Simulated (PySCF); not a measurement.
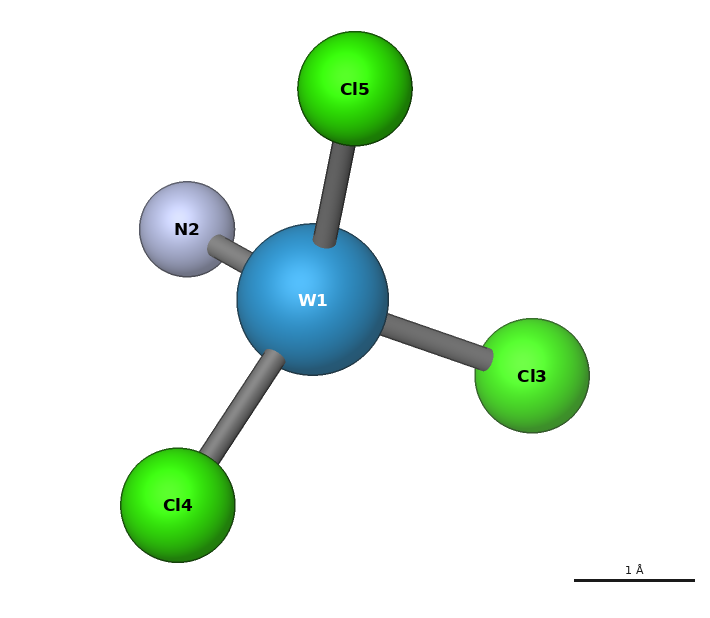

The view is orthographic, and the bar gives the scale. Charge 0, singlet. The geometry was computed by an optimisation with PBE/def2-SVP with core potentials.

Give an XYZ file in the frame of the picture: x to the right, y up, z towards the viewer, origin at the mean of the atomic positions.

```xyz
5
WNCl3
W    0.00   0.00   0.00
N   -1.06   0.59  -1.17
Cl   1.84  -0.64  -1.18
Cl  -1.13  -1.73   0.96
Cl   0.35   1.77   1.39
```

The search tried a few shapes and spins; others may lie lower.

The calculation behind this (5 atoms in its input) took 28 s on 4 threads (processor not recorded).
